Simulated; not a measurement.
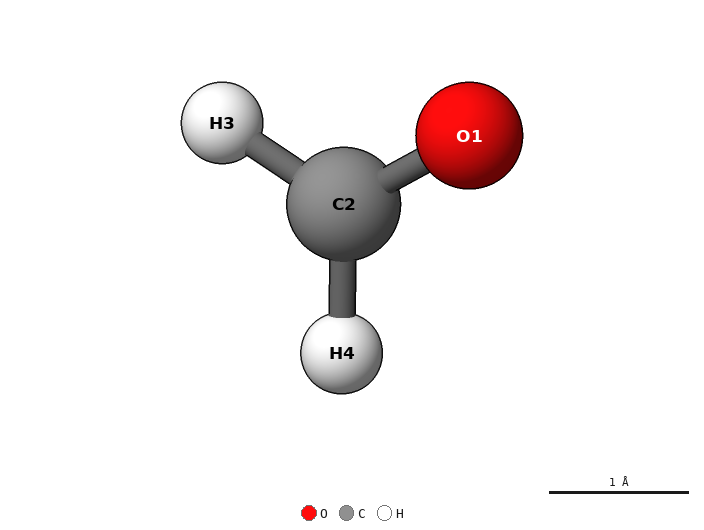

The view is orthographic, and the bar gives the scale. The computed structure is the end point of a PBE0-D4/def2-TZVP optimisation.

Reconstruct the coordinates (Å) as seen: x to the right, y up, z towards the viewer, origin at the mean of the atomic positions.

```xyz
4
CH2O
O    0.91   0.50   0.59
C    0.00   0.00   0.00
H   -0.88   0.59  -0.33
H   -0.02  -1.08  -0.26
```

Cost: the PBE0-D4/def2-TZVP relaxation behind this (4 atoms in its input) needed 2.1 s of wall time on 4 threads of Arm Neoverse V1. The host was shared, and the program was a development build.
